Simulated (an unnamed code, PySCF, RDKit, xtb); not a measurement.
**Which structure has the formula GaBNH2F?**

Only the formula GaBNH2F is given. Aim: find the structure of lowest free energy at 298.15 K, then its properties.

Plan: many cheap relaxations first (GFN2-xTB), then density-functional screening, relaxation at B3LYP-D3(BJ)/def2-SVP, vibrations and a final energy. The numbers are computed, not measured.

7 further runs of the same task are left out: 7 set aside as unsound or not needed.

## (1) Drawing up candidates

A program enumerates the bonding patterns with one Lewis structure each (two rings at most, one unusual centre or charged pair), with their diastereomers. O–O, O–halogen and N–halogen bonds and N–N–N chains are not drawn. That gives 22 candidates.

c026 FB[NH][Ga]; c052 F[B@@H-]1[NH][Ga+]1; c059 [B][NH][GaH][F] (triplet); c086 N=[B-](F)[GaH+]; c198 FB[N-][GaH+]; c242 B=[N][GaH][F]; c315 F/B=[N]\[GaH2]; c355 FB[NH][Ga] (triplet); c420 N[B](F)[Ga] (triplet); c452 [F][Ga@@H-]1[B]=[NH+]1; c554 [B][Ga]([NH2])[F] (triplet); c632 [B][NH][GaH][F]; c674 N=[B][GaH][F]; c677 [B][Ga]([NH2])[F]; c689 B#[N+][GaH2-][F]; c741 [NH-][Ga+][BH]F; c751 N=[BH-][Ga+][F]; c888 N[B](F)[Ga]; c891 F[B]1[NH][GaH]1; c920 [F][Ga]1[BH][NH]1; c938 B[N-][Ga+][F]; c990 F/B=[N]/[GaH2].

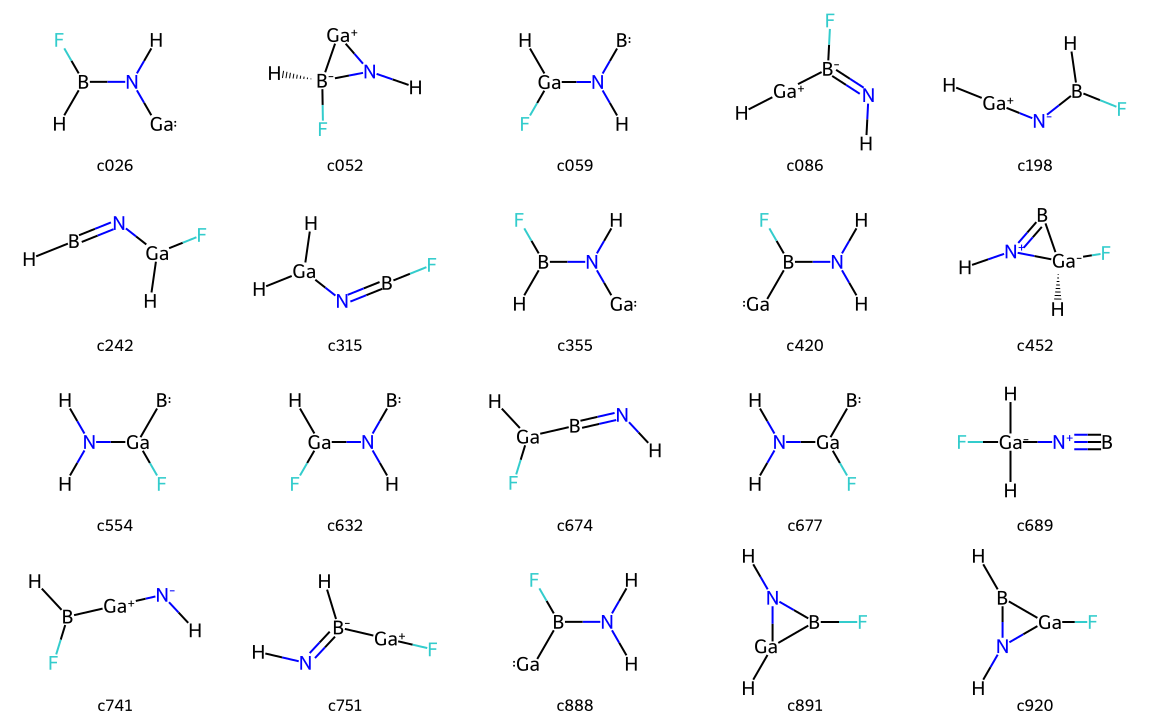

Structural formulas of the candidates (the first 20).

Candidates are built by distance geometry, with a force field where one applies, in up to four conformers (letters a to d). 4 starts with atoms placed at random are added, to find patterns that the rules miss.

## (2) Cheap relaxation of all starts

All 48 starts are relaxed the same way. One of them, c420c (enumerated, embedded by distance geometry and UFF), in full:

File start.xyz:

```xyz
6
c420c
B     -0.021382    -0.471189    -0.538985
F      0.452638    -1.684139    -0.901534
Ga    -1.405398     0.908481    -1.931868
N      0.470835     0.144051     0.826045
H     -0.383270     0.380563     1.234408
H      0.757799     0.919754     0.591506
```

Command:

```sh
xtb start.xyz --gfn 2 --opt --uhf 2
```

Standard output, cut to the lines that bear on the results:

```text
* xtb version 6.7.1
[...]
          :  # basis functions                  24          :
[...]
          :  # electrons                        20          :
[...]
          :  Hamiltonian                  GFN2-xTB          :
[...]
          :  net charge                          0          :
          :  unpaired electrons                  2          :
[...]
   *** convergence criteria satisfied after 14 iterations ***
[...]
   *** GEOMETRY OPTIMIZATION CONVERGED AFTER 35 ITERATIONS ***
[...]
   *** convergence criteria satisfied after 3 iterations ***
[...]
         ::                     SUMMARY                     ::
         :::::::::::::::::::::::::::::::::::::::::::::::::::::
         :: total energy             -11.051381794214 Eh    ::
         :: gradient norm              0.000542289746 Eh/a0 ::
         :: HOMO-LUMO gap              1.339866388746 eV    ::
         ::.................................................::
         :: SCC energy               -11.117718398778 Eh    ::
         :: -> isotropic ES            0.051557538409 Eh    ::
         :: -> anisotropic ES          0.001384430387 Eh    ::
         :: -> anisotropic XC          0.002541047589 Eh    ::
         :: -> dispersion             -0.002512431246 Eh    ::
         :: repulsion energy           0.066336604564 Eh    ::
         :: add. restraining           0.000000000000 Eh    ::
         :: total charge              -0.000000000000 e     ::
         :::::::::::::::::::::::::::::::::::::::::::::::::::::
[...]
        11        1.0000           -0.2560188              -6.9666 (HOMO)
        12                         -0.2067796              -5.6268 (LUMO)
[...]
          | TOTAL ENERGY              -11.051381794214 Eh   |
          | GRADIENT NORM               0.000542289746 Eh/α |
          | HOMO-LUMO GAP               1.339866388746 eV   |
           -------------------------------------------------
[...]
```

## (3) The minima found

48 of the 48 relaxations converged; 22 ended on a minimum already found. 26 distinct structures remain, the lowest 22 here:

```
label             start         SMILES after     spin  energy (kcal/mol)           note
c026a             drawn           FB[NH][Ga]  singlet                0.0               
 c471  random and drawn   [BH][NH].[F][Ga] ‡  singlet                4.9     fell apart
c920a             drawn   [BH][NH].[F][Ga] ‡  singlet                5.7     fell apart
c751b             drawn   [BH][NH].[F][Ga] ‡  singlet                6.3     fell apart
c891a             drawn   [BH][NH].[F][Ga] ‡  singlet                9.9     fell apart
 c866            random   [BH][NH].[F][Ga] ‡  singlet               10.2     fell apart
c052a             drawn           FB[NH][Ga]  singlet               10.3  bonds changed
c242b  drawn and random        B=[N][GaH][F]  singlet               26.5               
c990a             drawn       F/B=[N]/[GaH2]  singlet               48.1               
c938b             drawn        B[N-][Ga+][F]  singlet               48.3               
c632c             drawn        N=[B][GaH][F]  singlet               48.9  bonds changed
c086a             drawn   [GaH].[NH][B][F] ‡  singlet               55.1     fell apart
c198b             drawn  [F][BH]1[N][GaH]1 ‡  singlet               62.8  bonds changed
c888b             drawn  [NH2][B]1[F][Ga]1 ‡  singlet               66.0  bonds changed
c198a             drawn         FB[N-][GaH+]  singlet               75.9               
c689a             drawn     B#[N+][GaH2-][F]  singlet              106.4               
c355a             drawn  [BH]1[NH][Ga][F]1 ‡  triplet              109.7  bonds changed
c420c             drawn          N[B][Ga][F]  triplet              112.4  bonds changed
c355b             drawn  F[B@@H-]1[NH][Ga+]1  triplet              113.6  bonds changed
c059c             drawn     [B][NH].[F][GaH]  triplet              114.2     fell apart
c059a             drawn     [B][NH].[F][GaH]  triplet              115.3     fell apart
c059b             drawn     [B][NH].[F][GaH]  triplet              115.6     fell apart
```

‡ marks the bonded skeleton alone, with all bonds drawn single: no Lewis structure was assigned that passes a check against the bond lengths.

GFN2-xTB has no spin polarisation, so it can't rank spin states and is rough for open shells.

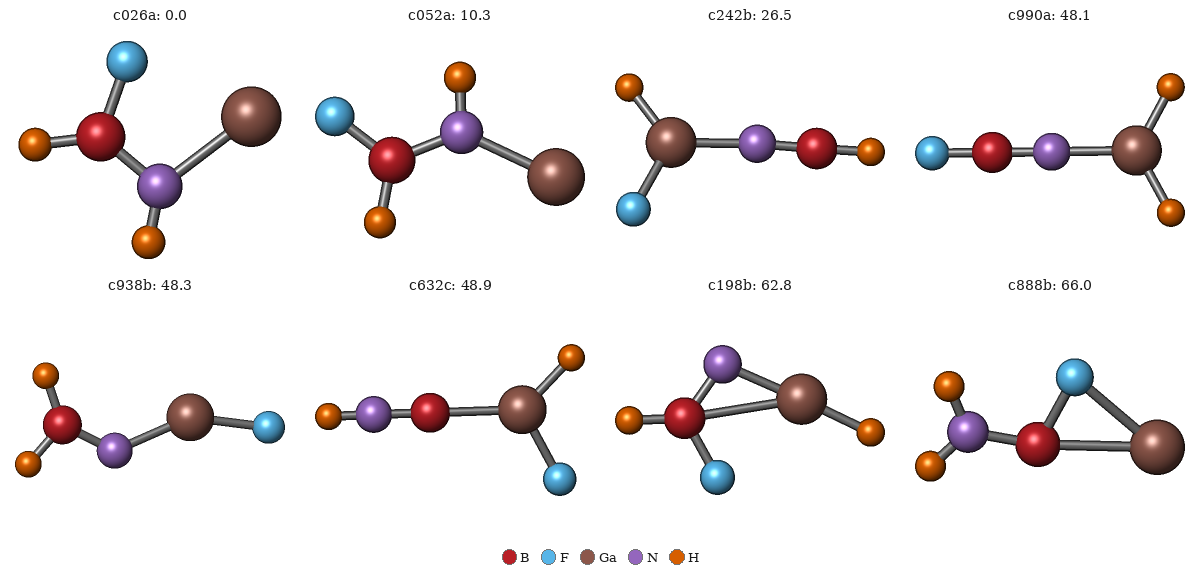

The 8 lowest minima that did not fall apart, with their GFN2-xTB energies in kcal/mol.

## (4) Screening with a density functional

A choice of the minima (the low ones first, few conformers of a pattern, up to a cap) and the lowest that fell apart get a single point at r2SCAN-D4/def2-SVP on the tight-binding geometry, and one at HF/STO-3G for comparison. The lowest singlets are also tried as triplets at the same geometry (label ending in t). The first, c026a:

File input.yaml:

```yaml
crystal:
  periodic: [false, false, false]
  atoms:
    - {symbol: B, position_ang: [2.588705, 0.858090, -2.450480]}
    - {symbol: F, position_ang: [3.866003, 1.395534, -2.733255]}
    - {symbol: Ga, position_ang: [4.686404, -0.833647, -2.296084]}
    - {symbol: "N", position_ang: [2.682083, -0.472235, -2.143867]}
    - {symbol: H, position_ang: [1.689130, 1.603100, -2.523273]}
    - {symbol: H, position_ang: [1.835279, -0.978308, -1.922072]}
basis:
  gaussian:
    orbitals: def2-SVP
magnetization:
  spin_polarized: false
hamiltonian:
  xc: r2scan
  dispersion: d4
scf:
  lower_state_search: off
output: {orbitals: {seedname: orbitals}}
```

Command:

```sh
dft run input.yaml --threads 1 --pin off --max-ram 2610MiB --events-out events.jsonl --progress --plain --runs-dir runs
```

Standard output, cut to the lines that bear on the results:

```text
Warning: RAYON_NUM_THREADS=1 ignored (pool sized by the plan → 1); use --threads N
Functional definition: r2SCAN
  name "r2SCAN"
[...]
945 factors; their error is unknown
[...]
mean field -57283.39000755 eV, -2105.1257547012 hartree, gradient 1.2e-6 eV, S^2 0.000000; 0 other end points of the search recorded, 0 dependent functions left out
reference -57283.39001792 eV, -2105.1257550824 hartree; 27, 27 occupied and 57, 57 virtual orbitals, 945 factors
Total energy: -57283.41571655 eV, -2105.1266994893 hartree
Checks for a lower state left out: stability, starts, cluster_reference, orbital_swaps, neighbouring_geometries, increment
```

It took 5.1 s on 1 thread of Intel Xeon at 2.50GHz (Skylake/Cascade Lake), shared host; peak memory 0.12 GiB.

Relative energies in kcal/mol, each column from its lowest structure that stays in one piece:

| label | SMILES | spin | GFN2-xTB | HF/STO-3G | r2SCAN-D4/def2-SVP |
| --- | --- | --- | --- | --- | --- |
| c052a | FB[NH][Ga] | singlet | 10.3 | 3.1 | 0.0 |
| c026a | FB[NH][Ga] | singlet | 0.0 | 9.9 | 1.5 |
| c990a | F/B=[N]/[GaH2] | singlet | 48.1 | 0.0 | 29.3 |
| c242b | B=[N][GaH][F] | singlet | 26.5 | 17.9 | 30.3 |
| c471 | [BH][NH].[F][Ga] ‡ | singlet | 4.9 | 95.9 | 39.3 |
| c052at | FB[NH][Ga] | triplet | – | – | 67.7 |
| c990at | F/B=[N]/[GaH2] | triplet | – | – | 129.4 |

‡ marks the bonded skeleton alone, with all bonds drawn single: no Lewis structure was assigned that passes a check against the bond lengths.

## (5) Patterns that tight binding lost

Some ordinary bonding patterns rearranged or fell apart under GFN2-xTB. Their starts are relaxed at r2SCAN-D4/def2-SVP instead (label ending in r). The first, c891ar:

File input.yaml:

```yaml
crystal:
  periodic: [false, false, false]
  atoms:
    - {symbol: B, position_ang: [-0.050990, 0.974275, 0.017626]}
    - {symbol: F, position_ang: [-0.131170, 2.258474, 0.661793]}
    - {symbol: Ga, position_ang: [-0.847710, -0.932824, -0.142792]}
    - {symbol: "N", position_ang: [0.731415, -0.040388, -0.821072]}
    - {symbol: H, position_ang: [1.791398, -0.090426, -0.726740]}
    - {symbol: H, position_ang: [-1.863637, -1.826783, 0.410894]}
basis:
  gaussian: {orbitals: def2-SVP}
hamiltonian: {xc: r2scan, dispersion: d4}
scf: {lower_state_search: "off"}
relax: {f_tol: 0.01}
output: {orbitals: {seedname: orbitals}}
```

Command:

```sh
dft run input.yaml --threads 1 --pin off --max-ram 2610MiB --events-out events.jsonl --progress --plain --runs-dir runs
```

Standard output, cut to the lines that bear on the results:

```text
Warning: RAYON_NUM_THREADS=1 ignored (pool sized by the plan → 1); use --threads N
[...]
[... 2 set-up lines as earlier in the session ...]
[...]
945 factors; their error is unknown
[...]
mean field -57280.06124007 eV, -2105.0034247525 hartree, gradient 6.2e-6 eV, S^2 0.000000; 0 other end points of the search recorded, 0 dependent functions left out
[...]
reference -57280.06125058 eV, -2105.0034251389 hartree; 27, 27 occupied and 57, 57 virtual orbitals, 945 factors
[...]
Atom 2 at    -1.117204    -0.668966     0.171929 Å, force    -0.001113     0.001890     0.000833 eV/Å
Atom 3 at     0.633469    -0.047760    -0.413774 Å, force    -0.001978    -0.009064    -0.002502 eV/Å
Atom 4 at     1.566366    -0.127874    -0.821401 Å, force    -0.001912     0.006078     0.002827 eV/Å
Atom 5 at    -1.567473    -2.148280     0.017235 Å, force     0.000817     0.000135    -0.000189 eV/Å
Dipole moment:     0.058643    -0.297429    -0.093345 e Å
Checks for a lower state left out: stability, starts, cluster_reference, orbital_swaps, neighbouring_geometries, increment
```

It took 72 s on 1 thread of Intel Xeon at 2.50GHz (Skylake/Cascade Lake), shared host; peak memory 0.15 GiB.

Energies at r2SCAN-D4/def2-SVP after that relaxation, from the lowest structure of the screen (which was not relaxed at this level):

```csv
label,SMILES,spin,energy (kcal/mol)
c891ar,F[B]1[NH][GaH]1,singlet,33.4
c920ar,[F][Ga]1[BH][NH]1,singlet,45.8
```

## (6) Refinement at B3LYP-D3(BJ)/def2-SVP

3 candidates are relaxed at B3LYP-D3(BJ)/def2-SVP (chosen among the lowest in one piece). The first, c052a:

File input.yaml:

```yaml
crystal:
  periodic: [false, false, false]
  atoms:
    - symbol: B
      position_ang: [0.020317, 1.923867, 0.045791]
    - symbol: F
      position_ang: [0.935987, 2.876717, 0.289415]
    - symbol: Ga
      position_ang: [-2.875658, 0.940553, 0.350239]
    - symbol: N
      position_ang: [-1.290494, 2.068005, 0.501153]
    - symbol: H
      position_ang: [0.381564, 0.982325, -0.561128]
    - symbol: H
      position_ang: [-1.393222, 2.951218, 1.000327]
basis:
  gaussian:
    orbitals: def2-SVP
hamiltonian:
  xc: {name: B3LYP}
  dispersion: d3bj
scf:
  lower_state_search: off
relax:
  f_tol: 0.003
```

Command:

```sh
dft run input.yaml --threads 1 --pin off --max-ram 2610MiB --events-out events.jsonl --progress --plain --runs-dir runs
```

Standard output:

```text
Warning: RAYON_NUM_THREADS=1 ignored (pool sized by the plan → 1); use --threads N
The last accepted step is kept in runs//last_step.txt (removed where the run ends without a failure and the disk answers)
Functional definition: B3LYP
  name "B3LYP"
  parameter a0 = 0.2
  parameter ax = 0.72
  parameter ac = 0.81
  exchange = (1 - a0 - ax)*slater_x + ax*b88_x + a0*exact_x
  correlation = (1 - ac)*vwn_rpa_c + ac*lyp_c
these checks for a lower state are left out or cut short: stability, starts, cluster_reference, orbital_swaps, neighbouring_geometries, increment
905 factors; integrals over basis functions are off by at most 3.8e-4 eV
mean field evaluation 1: about -57279.6435 eV, gradient 6.4e1 eV
mean field evaluation 2: about -57238.1570 eV, gradient 1.3e2 eV
mean field evaluation 4: about -57287.6060 eV, gradient 1.1e1 eV
mean field evaluation 8: about -57287.8267 eV, gradient 4.6e-1 eV
mean field evaluation 16: about -57287.8272 eV, gradient 1.2e-5 eV
mean field -57287.82720360 eV, -2105.2888186482 hartree, gradient 3.2e-6 eV, S^2 0.000000; 0 other end points of the search recorded, 0 dependent functions left out
the calculation of the forces begins
reference -57287.82741918 eV, -2105.2888265707 hartree; 27, 27 occupied and 57, 57 virtual orbitals, 905 factors
relax step   1: F+E_penalty+E_count = -57288.02997511 eV  Δ(F+E_penalty+E_count) = +0.000e0 eV  max|allowed force component| = 7.098e-1 eV/Å  Δτ_max = 0.0000 Å  (16 SCF iters, accepted)
these checks for a lower state are left out or cut short: stability, starts, cluster_reference, orbital_swaps, neighbouring_geometries, increment
905 factors; integrals over basis functions are off by at most 3.9e-4 eV
mean field -57287.85560143 eV, -2105.2898622494 hartree, gradient 1.1e-6 eV, S^2 0.000000; 0 other end points of the search recorded, 0 dependent functions left out
the calculation of the forces begins
reference -57287.85581679 eV, -2105.2898701638 hartree; 27, 27 occupied and 57, 57 virtual orbitals, 905 factors
relax step   2: F+E_penalty+E_count = -57288.05897548 eV  Δ(F+E_penalty+E_count) = -2.900e-2 eV  max|allowed force component| = 2.074e-1 eV/Å  Δτ_max = 0.0302 Å  (23 SCF iters, accepted)
these checks for a lower state are left out or cut short: stability, starts, cluster_reference, orbital_swaps, neighbouring_geometries, increment
905 factors; integrals over basis functions are off by at most 3.9e-4 eV
mean field evaluation 32: about -57287.8677 eV, gradient 1.2e-6 eV
mean field -57287.86770437 eV, -2105.2903070243 hartree, gradient 1.5e-6 eV, S^2 0.000000; 0 other end points of the search recorded, 0 dependent functions left out
the calculation of the forces begins
reference -57287.86791836 eV, -2105.2903148883 hartree; 27, 27 occupied and 57, 57 virtual orbitals, 905 factors
relax step   3: F+E_penalty+E_count = -57288.07240792 eV  Δ(F+E_penalty+E_count) = -1.343e-2 eV  max|allowed force component| = 1.581e-1 eV/Å  Δτ_max = 0.0589 Å  (22 SCF iters, accepted)
[... 5 lines left out ...]
relax step   4: F+E_penalty+E_count = -57288.07416186 eV  Δ(F+E_penalty+E_count) = -1.754e-3 eV  max|allowed force component| = 2.010e-1 eV/Å  Δτ_max = 0.0239 Å  (22 SCF iters, accepted)
[... 5 lines left out ...]
relax step   5: F+E_penalty+E_count = -57288.07842365 eV  Δ(F+E_penalty+E_count) = -4.262e-3 eV  max|allowed force component| = 2.746e-1 eV/Å  Δτ_max = 0.0830 Å  (20 SCF iters, accepted)
[... 5 lines left out ...]
relax step   6: F+E_penalty+E_count = -57288.07914278 eV  Δ(F+E_penalty+E_count) = -7.191e-4 eV  max|allowed force component| = 1.757e-1 eV/Å  Δτ_max = 0.0263 Å  (22 SCF iters, accepted)
[... 5 lines left out ...]
relax step   7: F+E_penalty+E_count = -57288.08390691 eV  Δ(F+E_penalty+E_count) = -4.764e-3 eV  max|allowed force component| = 3.925e-2 eV/Å  Δτ_max = 0.0290 Å  (21 SCF iters, accepted)
[... 6 lines left out ...]
relax step   8: F+E_penalty+E_count = -57288.08394824 eV  Δ(F+E_penalty+E_count) = -4.134e-5 eV  max|allowed force component| = 1.703e-2 eV/Å  Δτ_max = 0.0050 Å  (14 SCF iters, accepted)
[... 5 lines left out ...]
relax step   9: F+E_penalty+E_count = -57288.08397606 eV  Δ(F+E_penalty+E_count) = -2.782e-5 eV  max|allowed force component| = 5.432e-3 eV/Å  Δτ_max = 0.0018 Å  (14 SCF iters, accepted)
these checks for a lower state are left out or cut short: stability, starts, cluster_reference, orbital_swaps, neighbouring_geometries, increment
905 factors; integrals over basis functions are off by at most 3.9e-4 eV
mean field -57287.87646274 eV, -2105.2906288883 hartree, gradient 6.2e-7 eV, S^2 0.000000; 0 other end points of the search recorded, 0 dependent functions left out
the calculation of the forces begins
reference -57287.87667399 eV, -2105.2906366518 hartree; 27, 27 occupied and 57, 57 virtual orbitals, 905 factors
relax step  10: F+E_penalty+E_count = -57288.08397671 eV  Δ(F+E_penalty+E_count) = -6.535e-7 eV  max|allowed force component| = 2.756e-3 eV/Å  Δτ_max = 0.0002 Å  (12 SCF iters, accepted)
Total energy: -57288.08418797 eV, -2105.2982626497 hartree
Atom 0 at    -0.012561     1.939760     0.063170 Å, force     0.002399     0.002756     0.000578 eV/Å
Atom 1 at     0.984579     2.820352     0.247178 Å, force    -0.002158    -0.001872    -0.000449 eV/Å
Atom 2 at    -2.687728     0.850067     0.250079 Å, force     0.000483     0.000503    -0.000004 eV/Å
Atom 3 at    -1.305331     2.165659     0.554991 Å, force    -0.001027    -0.000383     0.000325 eV/Å
Atom 4 at     0.247036     0.925983    -0.552816 Å, force    -0.000013    -0.000603    -0.000163 eV/Å
Atom 5 at    -1.447501     3.040865     1.063196 Å, force     0.000316    -0.000401    -0.000287 eV/Å
Dipole moment:    -0.467903    -0.011123     0.128486 e Å
Checks for a lower state left out: stability, starts, cluster_reference, orbital_swaps, neighbouring_geometries, increment
```

It took 77 s on 1 thread of Intel Xeon at 2.50GHz (Skylake/Cascade Lake), shared host; peak memory 0.16 GiB.

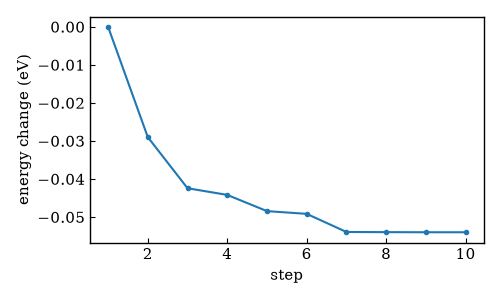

Energy along the run, all evaluated steps.

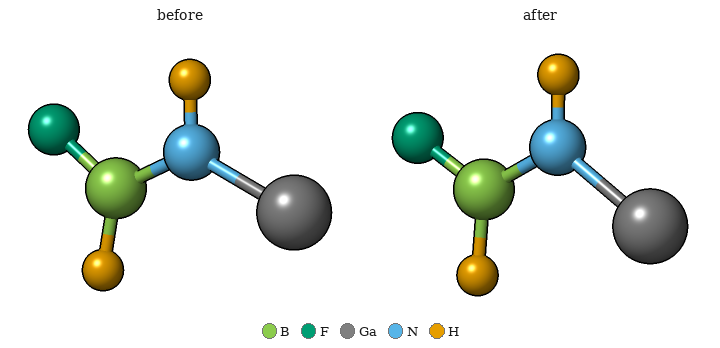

Before and after, at one scale.

After the run. Bond lengths: B1–F2 1.343 Å, B1–N4 1.401 Å, Ga3–N4 1.933 Å, B1–H5 1.214 Å, N4–H6 1.022 Å. Angles: F2–B1–N4 122.1°, B1–N4–Ga3 119.7°, F2–B1–H5 117.3°, N4–B1–H5 120.6°, B1–N4–H6 116.2°, Ga3–N4–H6 124.2°.

(Continued in part 2 of 3.)
